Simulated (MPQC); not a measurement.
# O3 (ozone): levels of theory compared

Aim: a comparison of 3 runs (HF/def2-SVP, PBE0/def2-SVP, SVWN5/def2-SVP) of O3 (ozone). 

The results are computed with MPQC 2.3.1.

3 further runs of the same task are left out: 2 that didn't finish, 1 set aside as unsound or not needed.

### 1 Starting point

O3 has 3 atoms, charge 0, and is taken as a singlet. As SMILES, `O=[O+][O-]`. Geometry: relaxed at PBE0-D4/def2-TZVP.

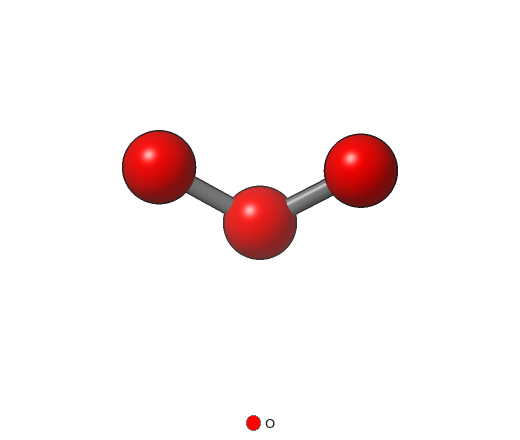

The structure, seen from a chosen angle (oxygen red).

### 2 Energy and forces at HF/def2-SVP (run 1)

run.in reads:

```
% O3
molecule<Molecule>: (
   symmetry = c1
   unit = angstrom
   { atoms geometry } = {
      O  [ 0.848700 -0.535900 0.409500 ]
      O  [ -0.228900 -0.317600 -0.159400 ]
      O  [ -0.619800 0.853500 -0.250100 ]
   }
)
basis<GaussianBasisSet>: (
   name = "def2-SVP"
   molecule = $:molecule
   basisdir = "."
   puream = yes
)
mpqc: (
   checkpoint = no
   savestate = no
   restart = no
   do_energy = yes
   do_gradient = yes
   optimize = no
   mole<CLHF>: (
      molecule = $:molecule
      basis = $:basis
      total_charge = 0
      memory = 1000000000
      print_evals = yes
      print_npa = yes
      maxiter = 120
      value_accuracy = 1e-08
      guess_wavefunction<CLHF>: (
         molecule = $:molecule
         total_charge = 0
         memory = 1000000000
         value_accuracy = 1e-3
         basis<GaussianBasisSet>: (
            name = "3-21G"
            molecule = $:molecule
         )
      )
   )
)
```

The basis set def2-SVP is read from a file made from the Basis Set Exchange's data (not shown).

On the command line:

```
$ mpqc run.in > run.out
```

Output:

```text
MPQC: Massively Parallel Quantum Chemistry
[...]
      CLSCF::init: total charge = 0
[...]
      nbasis = 27
[...]
      iter     1 energy = -220.6231696040 delta = 2.44556e-01
[...]
  LUMO is    13   A =  -0.031067
  total scf energy = -224.0690468201
[...]
Value of the MolecularEnergy: -224.0690468201
  Gradient of the MolecularEnergy:
      1    0.0624443298
      2   -0.0129084214
      3    0.0329390081
      4   -0.0395721316
      5   -0.0549020524
      6   -0.0275565258
      7   -0.0228721982
      8    0.0678104738
      9   -0.0053824824
  Function Parameters:
    value_accuracy    = 6.388478e-09 (1.000000e-08) (computed)
[...]
      symmetry = c1
[...]
```

It took 0.58 s on 1 thread of Arm Neoverse V2, shared host.

### 3 Energy and gradient at PBE0/def2-SVP (run 2)

input.in reads:

```
% O3
molecule<Molecule>: (
  symmetry = c1
  unit = angstrom
  { atoms geometry } = {
    O  [ 0.848700    -0.535900     0.409500 ]
    O  [ -0.228900    -0.317600    -0.159400 ]
    O  [ -0.619800     0.853500    -0.250100 ]
  }
)
basis<GaussianBasisSet>: (
  name = "def2-SVP"
  molecule = $:molecule
  basisdir = "."
  puream = yes
)
mpqc: (
  checkpoint = no
  savestate = no
  restart = no
  do_energy = yes
  do_gradient = yes
  optimize = no
  mole<CLKS>: (
    molecule = $:molecule
    basis = $:basis
    total_charge = 0
    memory = 1000000000
    print_evals = yes
    print_npa = yes
    maxiter = 120
    value_accuracy = 1e-08
    functional<SumDenFunctional>: (
      a0 = 0.25
      coefs = [ 0.75 1 ]
      funcs: [ <PBEXFunctional>: () <PBECFunctional>: () ]
    )
    integrator<RadialAngularIntegrator>: ( grid = xfine )
    guess_wavefunction<ExtendedHuckelWfn>: (
      molecule = $:molecule
      total_charge = 0
      multiplicity = 1
      basis<GaussianBasisSet>: (
        name = "STO-3G"
        molecule = $:molecule
      )
    )
  )
)
```

The basis set def2-SVP is read from a file made from the Basis Set Exchange's data (not shown).

On the command line:

```
$ mpqc -o input.out input.in
```

Output:

```text
MPQC: Massively Parallel Quantum Chemistry
[...]
  CLSCF::init: total charge = 0
[...]
  nbasis = 42
[...]
  Integrated electron density error = -0.000210441930
  iter     1 energy = -209.3545094164 delta = 1.59860e-01
  Integrated electron density error = -0.000109532319
  iter     2 energy = -224.2168257213 delta = 1.05179e-01
[...]
  Integrated electron density error = -0.000000082618
  iter    12 energy = -224.9983768888 delta = 1.12693e-06
  Integrated electron density error = -0.000000082618
  iter    13 energy = -224.9983768889 delta = 4.87351e-08
  Integrated electron density error = -0.000000082618
  iter    14 energy = -224.9983768889 delta = 1.74358e-08
[...]
  LUMO is    13   A =  -0.172527
  total scf energy = -224.9983768889
[...]
  Integrated electron density error = -0.000000082746
  Total Gradient:
[...]
Value of the MolecularEnergy: -224.9983768889
  Gradient of the MolecularEnergy:
      1    0.0044173893
      2   -0.0006455760
      3    0.0023593053
      4   -0.0030311493
      5   -0.0041968835
      6   -0.0021104662
      7   -0.0013862400
      8    0.0048424595
      9   -0.0002488391
  Closed Shell Kohn-Sham (CLKS) Parameters:
    Function Parameters:
[...]
        symmetry = c1
[...]
```

Run time: 6 s. Hardware: 1 thread of Arm Neoverse V2, shared host.

### 4 Energy and gradient at SVWN5/def2-SVP (run 3)

input.in reads:

```
% emacs should use -*- KeyVal -*- mode
molecule<Molecule>: (
    symmetry = c1
    unit = angstrom
    { atoms geometry } = {
        O  [ 0.848700    -0.535900     0.409500 ]
        O  [ -0.228900    -0.317600    -0.159400 ]
        O  [ -0.619800     0.853500    -0.250100 ]
    }
)
basis<GaussianBasisSet>: (
    name = "def2-SVP"
    molecule = $:molecule
    basisdir = "."
    puream = yes
)
mpqc: (
    checkpoint = no
    savestate = no
    restart = no
    do_energy = yes
    do_gradient = yes
    optimize = no
    mole<CLKS>: (
        molecule = $:molecule
        basis = $:basis
        total_charge = 0
        memory = 1000000000
        print_evals = yes
        print_npa = yes
        maxiter = 120
        value_accuracy = 1e-08
        functional<StdDenFunctional>: ( name = "SVWN5" )
        integrator<RadialAngularIntegrator>: ( grid = xfine )
        guess_wavefunction<CLHF>: (
            molecule = $:molecule
            total_charge = 0
            memory = 1000000000
            value_accuracy = 1e-3
            basis<GaussianBasisSet>: (
                name = "STO-3G"
                molecule = $:molecule
            )
        )
    )
)
```

The basis set def2-SVP is read from a file made from the Basis Set Exchange's data (not shown).

On the command line:

```
$ mpqc input.in > input.out
```

Output:

```text
MPQC: Massively Parallel Quantum Chemistry
[...]
      CLSCF::init: total charge = 0
[...]
      nbasis = 15
[...]
      iter     1 energy = -220.3251720769 delta = 5.82655e-01
[...]
  Integrated electron density error = -0.000090314481
  iter     1 energy = -223.3553813794 delta = 1.77288e-01
  Integrated electron density error = 0.000024225519
  iter     2 energy = -223.5484476431 delta = 4.81598e-02
[...]
  Integrated electron density error = -0.000000082470
  iter    12 energy = -223.6792145436 delta = 3.18846e-07
  Integrated electron density error = -0.000000082470
  iter    13 energy = -223.6792145436 delta = 1.14405e-07
  Integrated electron density error = -0.000000082470
  iter    14 energy = -223.6792145436 delta = 5.06986e-08
[...]
  LUMO is    13   A =  -0.212195
  total scf energy = -223.6792145436
[...]
  Integrated electron density error = -0.000000082637
  Total Gradient:
[...]
Value of the MolecularEnergy: -223.6792145436
  Gradient of the MolecularEnergy:
      1   -0.0106012475
      2    0.0032583214
      3   -0.0054785695
      4    0.0058007903
      5    0.0080579762
      6    0.0040404454
      7    0.0048004572
      8   -0.0113162977
      9    0.0014381241
  Closed Shell Kohn-Sham (CLKS) Parameters:
    Function Parameters:
[...]
        symmetry = c1
[...]
```

Wall time 2.6 s (1 thread of Arm Neoverse V2, shared host).

### 5 The series

```tsv
run	level	starting guess	integration grid	energy (Eh)	HOMO energy (eV)	LUMO energy (eV)	HOMO–LUMO gap (eV)	wall time
1	HF/def2-SVP	3-21G	–	-224.069047	-13.38	-0.85	12.53	0.58 s
2	PBE0/def2-SVP	huckel STO-3G	xfine	-224.998377	-9.47	-4.69	4.77	6 s
3	SVWN5/def2-SVP	STO-3G	xfine	-223.679215	-7.52	-5.77	1.75	2.6 s
```

### 6 What came out

```
                       quantity          value
            run 3: total energy  -223.67921 Eh
             run 3: HOMO energy       -7.52 eV
             run 3: LUMO energy       -5.77 eV
           run 3: HOMO–LUMO gap        1.75 eV
run 3: largest force on an atom     0.636 eV/Å
```

The HOMO–LUMO gap runs from 1.75 eV (SVWN5/def2-SVP) to 12.53 eV (HF/def2-SVP). Exact exchange widens orbital gaps. Totals of different functionals can't be ranked against each other. All runs together took 9.2 s, the longest 6 s.
